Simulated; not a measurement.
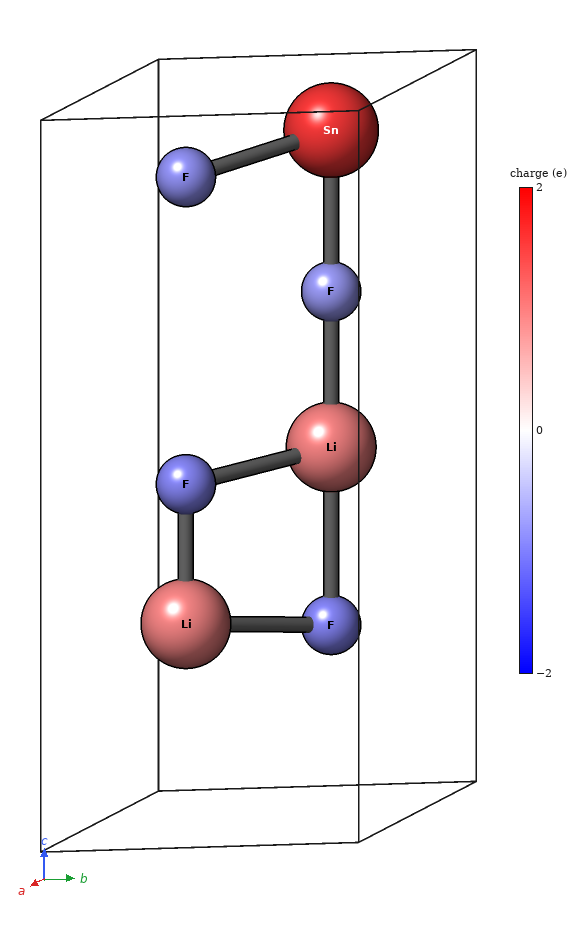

An orthographic ball-and-stick view of the structure, slightly off an axis. The frame is the simulation cell; atoms at its boundary are shown with their periodic copies. The atoms of this Li₂SnF₄ cell are coloured by their Bader charge.

Computational set-up: DFT PBE, scalar-relativistic, plane waves, PAW, 420 eV cutoff, k-grid 12×12×4, Gaussian smearing of 0.02 eV, no spin polarisation.

Which atoms are positive and which negative?

Answer. Most positive: Sn; most negative: F. Charges: about Li +0.9 e; Sn +1.5 e; F -0.9 to -0.7 e.

The initial geometry was a structure type filled with these elements by a generator (whether the compound takes this form wasn't checked). Earlier steps of the study may have refined or changed the cell and positions. A calculation with the program used it as input.

Time and hardware: the PBE single point behind this (7 atoms in its input) took 4.6 min of wall time on one thread of Intel Xeon at 2.7 GHz, with a peak memory of 0.81 GiB. The host was shared, so the time is rough. The program was a development build.
